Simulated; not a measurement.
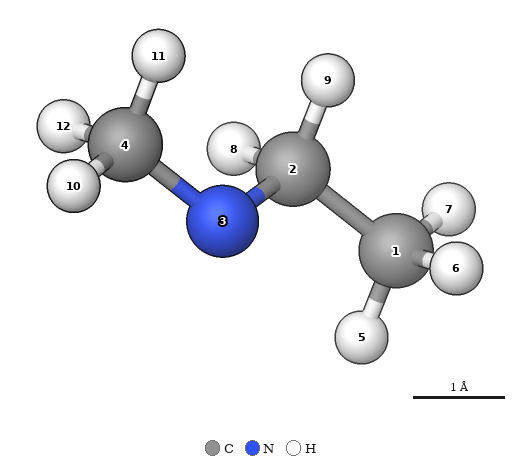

Fig. 1: The input geometry (ball-and-stick view, seen at a tilt; atoms are numbered from 1 in the order of the input).

Single-point calculation of C₃H₈N

System: C₃H₈N, multiplicity 4.
Method: wB97X/6-31G*, UKS.

The geometry is that of the parent species in another charge or spin state. The geometry comes from this level: PBE0-D4/def2-TZVP.

## The input
```yaml
crystal:
  periodic: [false, false, false]
  atoms:
    - {symbol: C, position_ang: [-1.555900, 0.530800, 0.801500]}
    - {symbol: C, position_ang: [-0.437500, -0.252600, 0.147400]}
    - {symbol: "N", position_ang: [0.682900, 0.574900, -0.174300]}
    - {symbol: C, position_ang: [1.738300, -0.160700, -0.791800]}
    - {symbol: H, position_ang: [-1.906300, 1.324100, 0.138600]}
    - {symbol: H, position_ang: [-1.206700, 0.996300, 1.725100]}
    - {symbol: H, position_ang: [-2.401500, -0.118400, 1.040100]}
    - {symbol: H, position_ang: [-0.799900, -0.751100, -0.768800]}
    - {symbol: H, position_ang: [-0.107700, -1.076200, 0.804900]}
    - {symbol: H, position_ang: [2.583200, 0.491200, -1.017400]}
    - {symbol: H, position_ang: [2.088300, -0.980100, -0.144200]}
    - {symbol: H, position_ang: [1.399900, -0.633500, -1.727300]}
basis:
  gaussian: {orbitals: 6-31G_st_-spherical.json}
magnetization: {spin_polarized: true, initial_magnetization: 3}
hamiltonian: {xc: {name: wB97X}}
accuracy: high
output: {orbitals: {seedname: orbitals}}
```

Hardware: 1 thread of Arm Neoverse V1, 24 GiB of memory available, shared host.

Run as:
```bash
dft run job.yaml --threads 1 --pin off --max-ram 2610MiB --events-out events.jsonl --progress --plain --runs-dir runs
```

## Output
```
Functional definition: wB97X
  name "wB97X"
  parameter omega = 0.3/bohr
  parameter cx = 0.157706
  parameter cx1 = 0.726479
  parameter cx2 = 1.04760
  parameter cx3 = -5.70635
  parameter cx4 = 13.2794
  parameter css1 = -4.33879
  parameter css2 = 18.2308
  parameter css3 = -31.7430
  parameter css4 = 17.2901
  parameter cos1 = 2.37031
  parameter cos2 = -11.3995
  parameter cos3 = 6.58405
  parameter cos4 = -3.78132
  exchange = spin_sum(e_x_unif_sr(omega)*poly(b97_u_x, 1 - cx, cx1, cx2, cx3, cx4)) + cx*exact_x_sr(omega)
      + exact_x_lr(omega)
  correlation = spin_sum(e_c_pw_same_spin*poly(b97_u_same, 1, css1, css2, css3, css4))
      + integral(e_c_pw_opposite_spin*poly(b97_u_opposite, 1, cos1, cos2, cos3, cos4))
1832 factors; integrals over basis functions are off by at most 2.9e-9 eV
324 factors; integrals over basis functions are off by at most 2.0e-9 eV
mean field evaluation 1: about -4717.2774 eV, gradient 2.0e1 eV
mean field evaluation 2: about -4718.5955 eV, gradient 1.3e1 eV
mean field evaluation 4: about -4719.4406 eV, gradient 1.2e0 eV
mean field evaluation 8: about -4719.7157 eV, gradient 1.2e-1 eV
mean field evaluation 16: about -4719.7182 eV, gradient 9.7e-3 eV
mean field evaluation 32: about -4719.7182 eV, gradient 1.5e-5 eV
mean field -4719.71822900 eV, -173.4464457758 hartree, gradient 1.0e-7 eV, S^2 3.759696; 4 other end points of the search recorded, 0 dependent functions left out
reference -4719.71822769 eV, -173.4464457275 hartree; 18, 15 occupied and 54, 57 virtual orbitals, 1832 factors
Total energy: -4719.71822769 eV, -173.4464457275 hartree
```

## Summary

- outcome: converged
- total energy: −173.446446 hartree
- basis functions: 72
- ⟨S²⟩: 3.760
- SCF solution under orbital rotations: stable
- HOMO (either spin): −0.56 eV
- LUMO (either spin): −3.53 eV
- wall time: 91 s
- peak memory: 0.74 GiB
